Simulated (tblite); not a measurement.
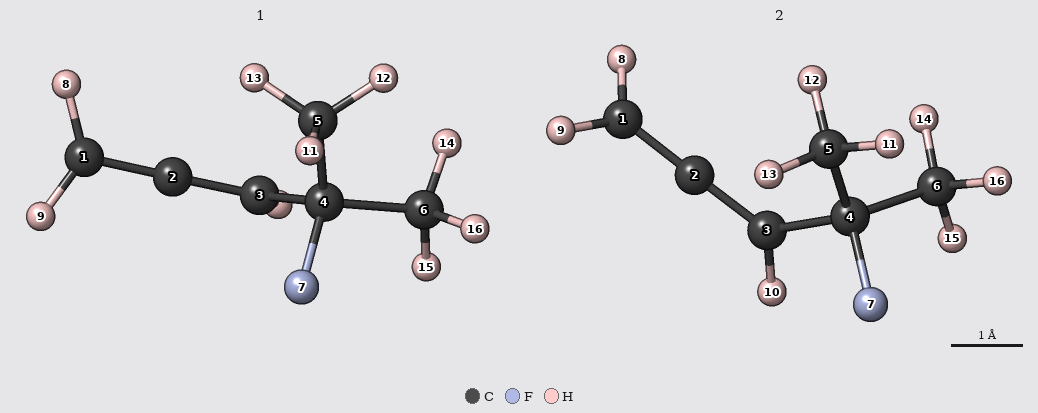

Two geometries of C$_{6}$H$_{9}$F, drawn at one scale. One is the start of a relaxation, the other its converged end. The picture is a ball-and-stick view, seen from a free direction.

Computed with tblite, GFN2-xTB geometry optimisation, gas phase. 

> Which one is relaxed?

Structure 2 is the relaxed one. Over 170 geometry steps the energy falls by 0.522 eV. The atom that moves furthest after the best rigid fit is H13 (1.77 Å). Largest moves by element: H 1.77 Å, F 0.75 Å, C 0.72 Å. Near-neighbour distances that change, for instance: C5–H11 1.133 → 1.087 Å, C3–H10 1.048 → 1.082 Å, C5–H13 1.120 → 1.087 Å, C4–C5 1.495 → 1.523 Å. Bond angles that change, for instance: H8–C1–H9 128.5° → 116.5°, C4–C3–H10 126.6° → 114.6°, C2–C3–C4 114.3° → 124.7°. Among other motions, groups turn about C3–C4 by about 65°, C4–C5 by about 50°. The run took 1.5 s on 1 thread of Arm Neoverse N1, with other jobs on the host.
